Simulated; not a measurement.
# The potential across five layers of honeycomb SiGe

Five layers of honeycomb SiGe between vacuum on both sides (PBE-D3(BJ), 12 × 12 k-points in the plane). The curve is the electrostatic potential energy of an electron, averaged over planes parallel to the surface; zero is the Fermi level.

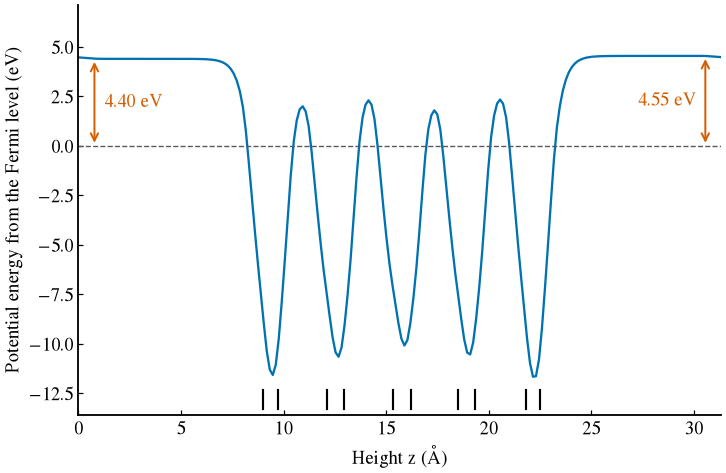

Away from the layers the potential is flat, and its height above the Fermi level is the work function: 4.55 eV on the upper face and 4.40 eV on the lower one. The difference of 0.15 eV is the step that the slab's dipole makes between its two sides. The ticks at the foot mark the ten atomic layers, 13.5 Å from the first to the last. Near the atoms the curve depends on how their cores are smoothed; only its flat parts count here. The sheet is a model: the run doesn't tell whether it can be made.

Unless a measurement is named, the values are calculated.

Cost of the run (SCF, bands and DOS, PBE-D3(BJ), SiGe, 10 atoms, k-mesh 12×12×1, cutoff 420 eV): 64 s of wall time on 4 threads of Arm Neoverse V1, shared host.
